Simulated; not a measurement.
# Single-point calculation of C3H8P

The run: single-point calculation of C3H8P, multiplicity 2. Method and program: BLYP/def2-SVP, UKS.

The geometry was optimised with B3LYP/def2-SVP.

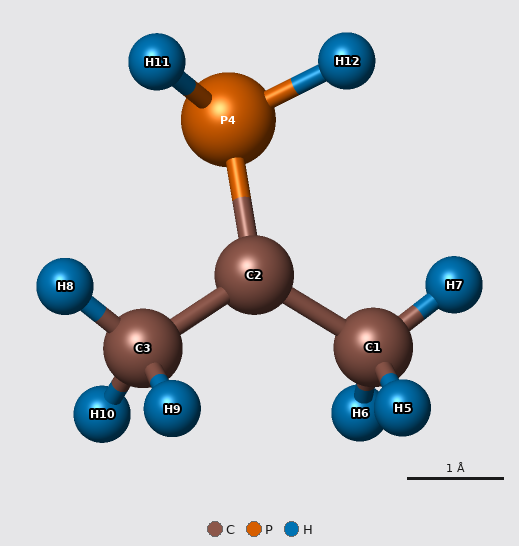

*The structure as given in the input (ball-and-stick view, seen at a tilt; atoms are numbered from 1 in the order of the input).*

Bond lengths as drawn: C–C 1.50 Å, C–H 1.10 to 1.11 Å, C–P 1.81 Å and H–P 1.43 Å.

**Input**
```yaml
crystal:
  periodic: [false, false, false]
  atoms:
    - symbol: C
      position_ang: [-0.758644, 0.613983, -1.224101]
    - symbol: C
      position_ang: [-0.061194, 0.602590, 0.103247]
    - symbol: C
      position_ang: [1.430847, 0.752046, 0.113439]
    - symbol: P
      position_ang: [-0.895502, -0.119826, 1.542398]
    - symbol: H
      position_ang: [-0.447179, 1.490827, -1.821323]
    - symbol: H
      position_ang: [-0.509570, -0.278503, -1.836374]
    - symbol: H
      position_ang: [-1.856034, 0.645268, -1.130404]
    - symbol: H
      position_ang: [1.841408, 0.875174, 1.128553]
    - symbol: H
      position_ang: [1.738925, 1.630968, -0.482872]
    - symbol: H
      position_ang: [1.942991, -0.122348, -0.341410]
    - symbol: H
      position_ang: [-0.330362, 0.702267, 2.568820]
    - symbol: H
      position_ang: [-2.134386, 0.593475, 1.468027]
basis:
  gaussian:
    orbitals: def2-SVP
total_charge: 0
magnetization:
  spin_polarized: true
  initial_magnetization: 1
hamiltonian:
  xc: {name: BLYP}
```

Run on 8 threads of Arm Neoverse V2, 24 GiB of memory available, shared host.

Launch command:
```bash
dft run input.yaml --threads 8 --pin off --max-ram 17400MiB --events-out events.jsonl --progress --plain --runs-dir runs
```

**Output**
```
Functional definition: BLYP
  name "BLYP"
  parameter beta = 0.0042
  parameter a = 0.04918
  parameter b = 0.132
  parameter c = 0.2533
  parameter d = 0.349
  exchange = b88_x(beta = beta)
  correlation = lyp_c(a = a, b = b, c = c, d = d)
1145 factors; their error is unknown
mean field evaluation 1: about -12506.3771 eV, gradient 5.2e1 eV
mean field evaluation 2: about -12419.1472 eV, gradient 1.2e2 eV
mean field evaluation 4: about -12519.7879 eV, gradient 1.6e1 eV
mean field evaluation 8: about -12521.1717 eV, gradient 2.4e-1 eV
mean field evaluation 16: about -12521.1298 eV, gradient 3.5e-4 eV
mean field -12521.12982306 eV, -460.1430338708 hartree, gradient 7.2e-6 eV, S^2 0.753332; 0 other end points of the search recorded, 0 dependent functions left out
reference -12521.13013335 eV, -460.1430452739 hartree; 21, 20 occupied and 79, 80 virtual orbitals, 1145 factors
Total energy: -12521.13013335 eV, -460.1430452739 hartree
```

**Summary**

```json
{"quantity": "outcome", "value": "converged"}
{"quantity": "total energy", "value": "−460.143045 hartree"}
{"quantity": "basis functions", "value": "100"}
{"quantity": "⟨S²⟩", "value": "0.753"}
{"quantity": "SCF solution under orbital rotations", "value": "stable"}
{"quantity": "wall time", "value": "0.78 s (CPU time 5.2 s)"}
{"quantity": "peak memory", "value": "0.17 GiB"}
```
